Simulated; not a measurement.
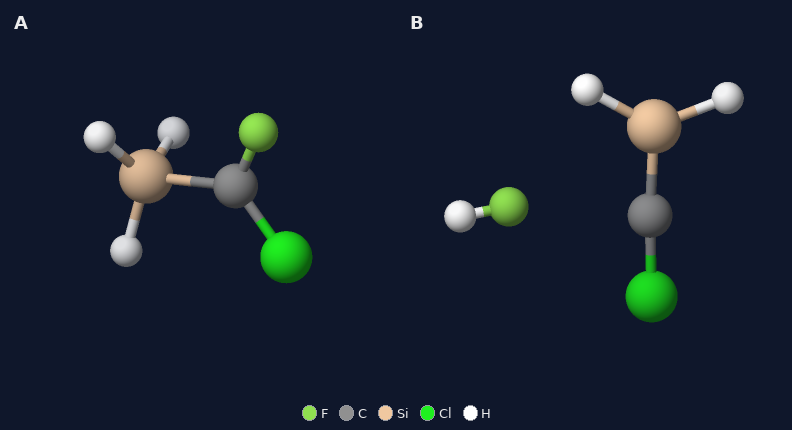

2 stationary structures of one formula. Charge +1, singlet. Geometries: PBE0-D4/def2-TZVP. Electronic energies: PBE0-D4/def2-TZVPP, without zero-point energy. No frequency run is at hand to confirm each as a minimum. Each is one conformer, not always the lowest.

Which is lowest in energy, and by how much?

A is lowest (C1); B lies 1.800 eV above it (Cs).

Cost: of two timed runs behind this (PBE0-D4/def2-TZVPP; inputs of 7 atoms), the shorter needed 3.2 s of wall time and the longer 3.6 s, on 2 threads of Arm Neoverse V1. The hosts were shared, and the program was a development build.
